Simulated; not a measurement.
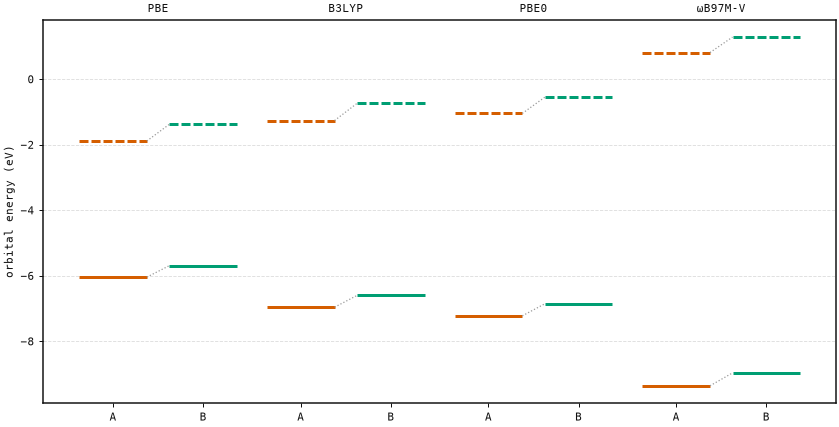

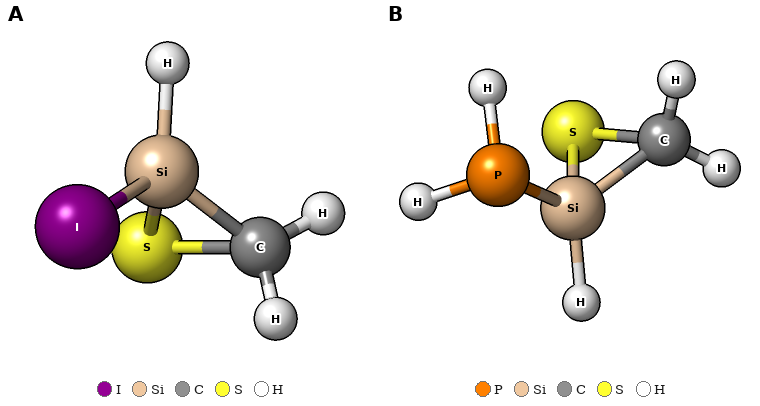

One change: A, CH₃ISSi (SMILES I[Si@H]1CS1), becomes B, CH₅PSSi (SMILES P[Si@@H]1CS1). I on Si is replaced by PH₂. HOMO (solid) and LUMO (dashed) computed in def2-TZVPP at PBE0-D4/def2-TZVP geometries, both minima by their frequencies, gas phase. Empty levels above zero depend strongly on the basis.

### What does the change do to HOMO and LUMO?

PBE: the HOMO rises by 0.35 eV, the LUMO rises by 0.51 eV, and the separation goes from 4.15 to 4.31 eV. B3LYP: the HOMO rises by 0.36 eV, the LUMO rises by 0.53 eV, and the separation goes from 5.70 to 5.86 eV. PBE0: the HOMO rises by 0.37 eV, the LUMO rises by 0.50 eV, and the separation goes from 6.18 to 6.31 eV. ωB97M-V: the HOMO rises by 0.39 eV, the LUMO rises by 0.47 eV, and the separation goes from 10.17 to 10.25 eV.

### Do the functionals agree on the effect?

They agree on the direction for both levels; the HOMO shift lies between 0.35 and 0.39 eV and the LUMO shift between 0.47 and 0.53 eV, while the separations themselves differ by up to 6.0 eV between functionals.

Caveats: core potentials past krypton; spin-orbit coupling is left out, and with I it can shift these values.
